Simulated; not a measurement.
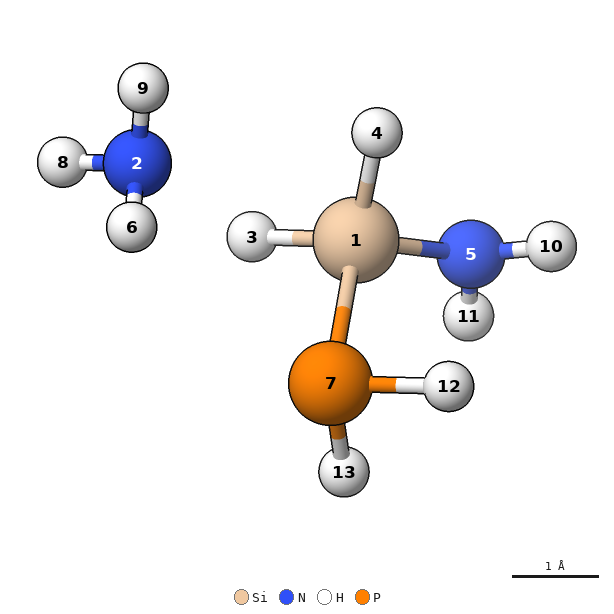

The atoms are numbered. The computed structure is the end point of a PBE0-D4/def2-TZVP optimisation.

Estimate the angles H3–Si1–N5, H3–Si1–P7, H4–Si1–N5, H4–Si1–P7, N5–Si1–P7, Si1–N5–H10, Si1–P7–H12, Si1–P7–H13.

| angle | degrees |
| --- | --- |
| H3–Si1–N5 | 106.0 |
| H3–Si1–P7 | 107.3 |
| H4–Si1–N5 | 105.9 |
| H4–Si1–P7 | 107.3 |
| N5–Si1–P7 | 116.5 |
| Si1–N5–H10 | 119.0 |
| Si1–P7–H12 | 93.7 |
| Si1–P7–H13 | 93.7 |

The PBE0-D4/def2-TZVP run behind this (13 atoms in its input) took 47 s on 8 threads of Arm Neoverse V2. The host was shared with other jobs. The program was a development build.
